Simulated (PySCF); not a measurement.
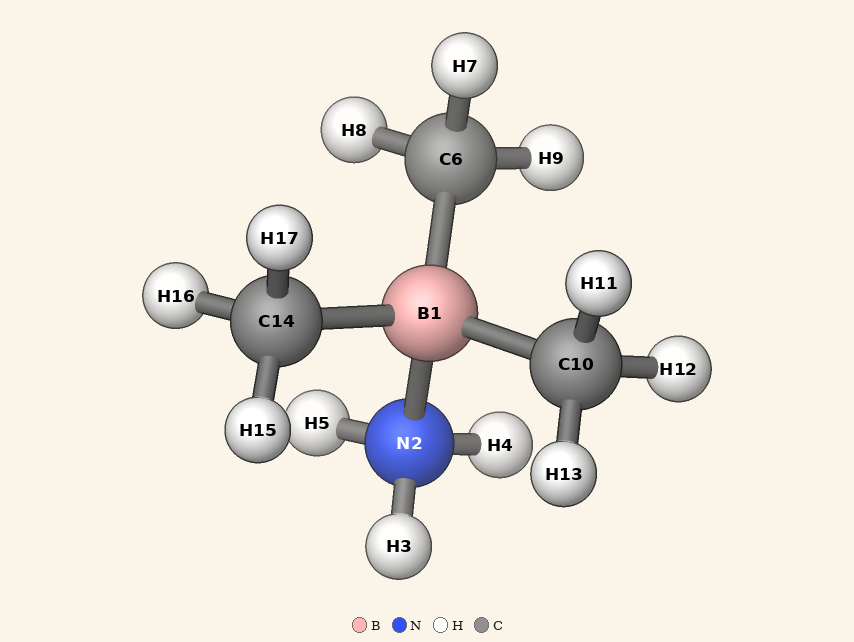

The geometry was computed by an optimisation with PBE0-D3(BJ)/def2-SVP. No frequency run is at hand to confirm it as a minimum. Method: B3LYP/pcJ-1 indirect spin-spin coupling, non-relativistic, gas phase (PySCF 2.14.0). Isotopes: 11B, 13C, 1H, 15N.

Give the spin–spin coupling constants of these pairs, with the number of bonds between them: B1/C14, B1/C6, N2/H5, B1/H8, B1/H12, B1/H7, B1/H9, B1/H11, N2/C10, N2/H13, N2/H15.

```
   pair  bonds apart  J (Hz)
B1, C14            1    50.7
 B1, C6            1    50.7
 N2, H5            1   −70.9
 B1, H8            2    −4.6
B1, H12            2    −4.6
 B1, H7            2    −3.4
 B1, H9            2    −4.6
B1, H11            2    −3.4
N2, C10            2    −2.9
N2, H13            3    −1.0
N2, H15            3    −1.0
```

Time and hardware: the B3LYP/pcJ-1 indirect spin-spin coupling run behind this (17 atoms in its input) took 1.9 min (wall time) on one thread of Intel Xeon at 2.5 GHz, with a peak memory of 1.1 GiB. The host was shared with other jobs.
